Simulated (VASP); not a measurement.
# Pd(110): electron bands

Pd(110) as a slab 8 Å thick, a = 3.890 Å and b = 2.751 Å in the plane. The plot shows bands calculated in VASP with the r²SCAN functional (a plane-wave cutoff of 300 eV and 11 × 15 × 1 k-points). Dots are the computed points. Zero is the Fermi level.

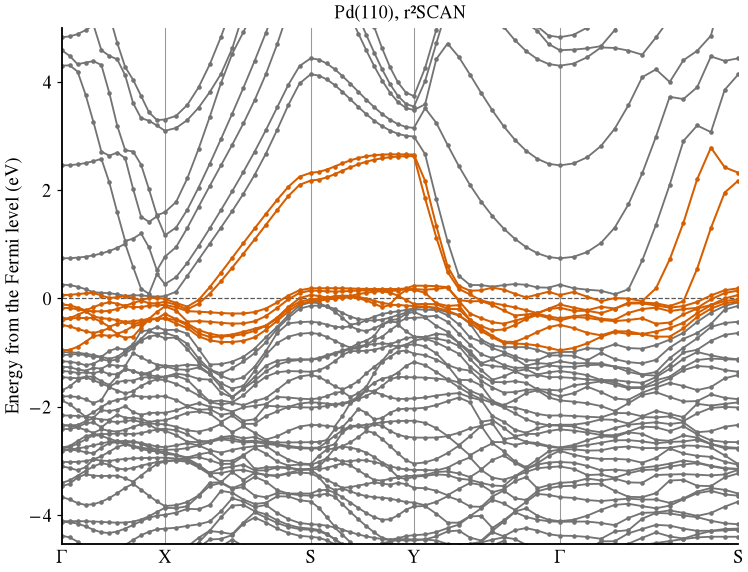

Seven bands cross the Fermi level on these lines, so there is no gap. The lowest of them runs from −0.96 eV at Γ to 0.02 eV between S and Y (about 38 % of the way from S). Another, higher up, runs from −0.81 eV between Γ and Y (about 31 % of the way from Γ) to 0.05 eV between Y and S (about 15 % of the way from Y). The run leaves out spin–orbit coupling, which splits some of these bands by up to a few tenths of an eV.

Cost of the run (VASP, SCF, bands and DOS, r2SCAN, Pd, 7 atoms, k-mesh 11×15×1, cutoff 300 eV): 15 min of wall time on 2 MPI ranks of Intel Xeon Platinum 8375C at 2.90GHz (Ice Lake), shared host.
